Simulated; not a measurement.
Run report: CaSe, Wannier-function calculation

The run: Wannier-function calculation of CaSe (P6₃/mmc, 4 atoms in the cell). Method and program: DFT, PBE, plane waves, PAW.

The structure was built on a prototype by a generator. The geometry comes from this level: r2SCAN.

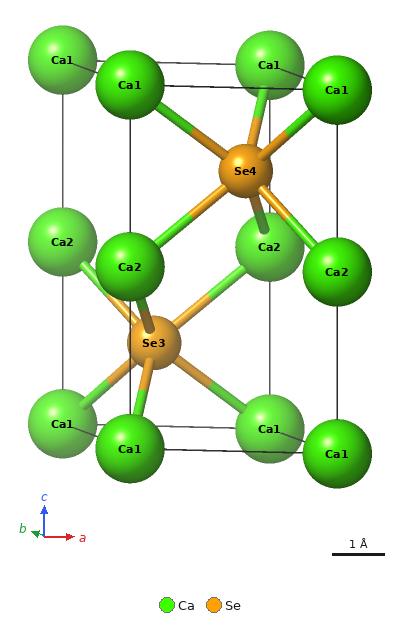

The structure (ball-and-stick view of the cell of the calculation, seen slightly off an axis; atoms are numbered from 1 in the order of the input). Near neighbours in the crystal (not all of them lie inside the picture): Ca has 6 Se at 2.98 Å; Se has 6 Ca at 2.98 Å.

**What the run reported**

- outcome: refused by the program
- space group (tolerance 0.01 Å): P6₃/mmc (194)
- hardware: 4 threads of Intel Xeon @ 2.50GHz (Skylake/Cascade Lake), 189 GiB of memory available, shared host

**Diagnosis**

Some settings of this run were drawn to be unusual or wrong. The program refused the input: “inconsistent input (output.wannier.projections): the file of Ca doesn't list 4f, and it can't be added: PBE doesn't bind the shell 4f of the free atom, whose level lies at +0.99 eV. Type an atom or ion with it (hamiltonian.pseudopotentials.projection_atoms), take another file or name another shell”

**Input file**
```yaml
crystal:
  lattice:
    - [4.1316821759, 0.0, 0.0]
    - [-2.0658410879, 3.5781417247, 0.0]
    - [0.0, 0.0, 7.1625032185]
  atoms:
    - { symbol: Ca, position: [0.0, 0.0, 0.0] }
    - { symbol: Ca, position: [0.0, 0.0, 0.5] }
    - { symbol: Se, position: [0.3333333333, 0.6666666667, 0.25] }
    - { symbol: Se, position: [0.6666666667, 0.3333333333, 0.75] }
kpoints:
  mp_grid: { grid: [6, 6, 4] }
  band_path:
    path:
      - [[0.0, 0.0, 0.0], [0.5, 9.675564338495e-17, 0.0], [0.3333333333333, 0.3333333333333, 0.0], [0.0, 0.0, 0.0], [0.0, 0.0, 0.5], [0.5, 9.675564338495e-17, 0.5], [0.3333333333333, 0.3333333333333, 0.5], [0.0, 0.0, 0.5]]
      - [[0.5, 9.675564338495e-17, 0.5], [0.5, 9.675564338495e-17, 0.0]]
      - [[0.3333333333333, 0.3333333333333, 0.5], [0.3333333333333, 0.3333333333333, 0.0]]
    npoints: 10
hamiltonian:
  xc: pbe
scf:
  occupations: { method: fixed }
  n_extra_bands: 6
output:
  forces: false
  stress: false
  eigenvalues: true
  wannier:
    kmesh: [6, 6, 2]
    projections: [{ species: Ca, l: f }]
    minimise: true
    write_hr: true
    conv_tol: 1.0e-08
    max_iter: 1000
```

Launched with:
```bash
dft run input.yaml --threads 4 --pin off --max-ram 3686MiB --backend cpu --events-out ev --progress --plain --runs-dir out
```

**Output**
```
Error: inconsistent input (output.wannier.projections): the file of Ca doesn't list 4f, and it can't be added: PBE doesn't bind the shell 4f of the free atom, whose level lies at +0.99 eV. Type an atom or ion with it (hamiltonian.pseudopotentials.projection_atoms), take another file or name another shell
```

Time and hardware: the run behind this (4 atoms in its input) lasted 0.17 s of wall time on 4 threads of Intel Xeon at 2.5 GHz (Skylake/Cascade Lake). The machine was shared, so the time is rough. The program was a development build.
